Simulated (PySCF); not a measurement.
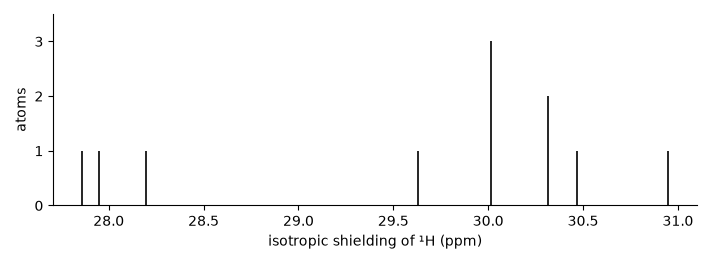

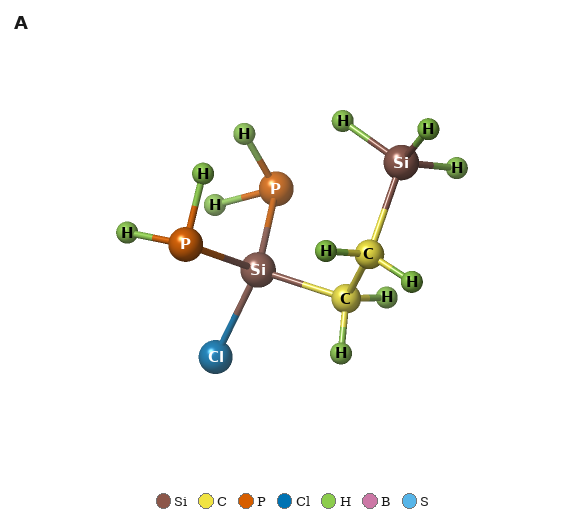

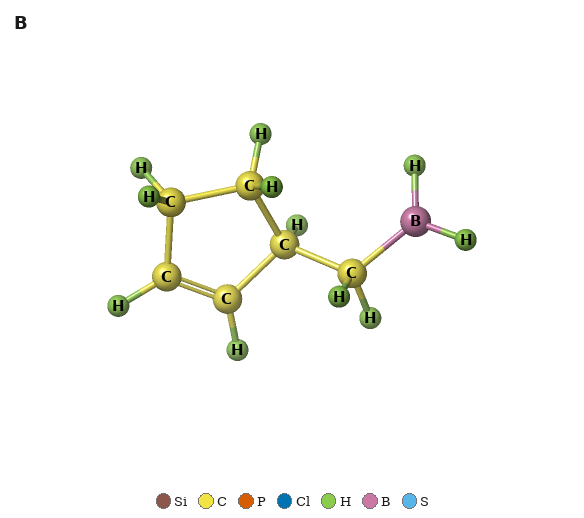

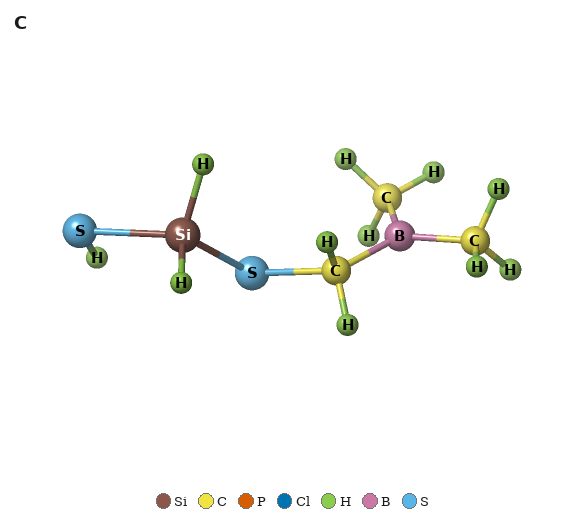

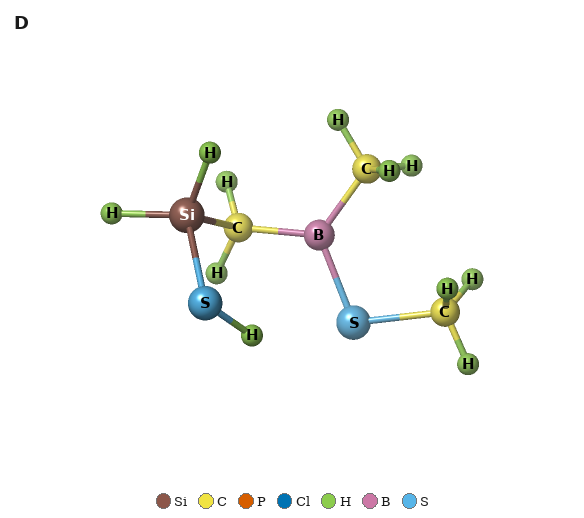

The sticks are computed shieldings of one of the molecules, for one fixed geometry (GFN2-xTB) with near-equal lines merged to their mean. Low shielding means a high chemical shift. Method: GIAO PBE0/pcSseg-1 NMR shielding, non-relativistic, gas phase (PySCF 2.14.0).

Which molecule gives this pattern?

Answer. A, `[SiH3]CC[Si](P)(P)Cl`. Its 11 H atoms give lines at 27.86, 27.95, 28.19, 29.63, 30.01 (3 atoms), 30.32 (2 atoms), 30.47, 30.95 ppm.

The geometry is semi-empirical. Around B, P, Si such bond lengths and angles can be off by a tenth of an ångström or more and by several degrees, and values that hang on the shape move with them.

Timing: 4 timed runs behind this (PBE0/pcSseg-1 NMR shielding; inputs of 18 atoms) took 28 to 39 s of wall time each, on one thread of Arm Neoverse V1 or Arm Neoverse V2. The hosts were shared, so the times are rough.
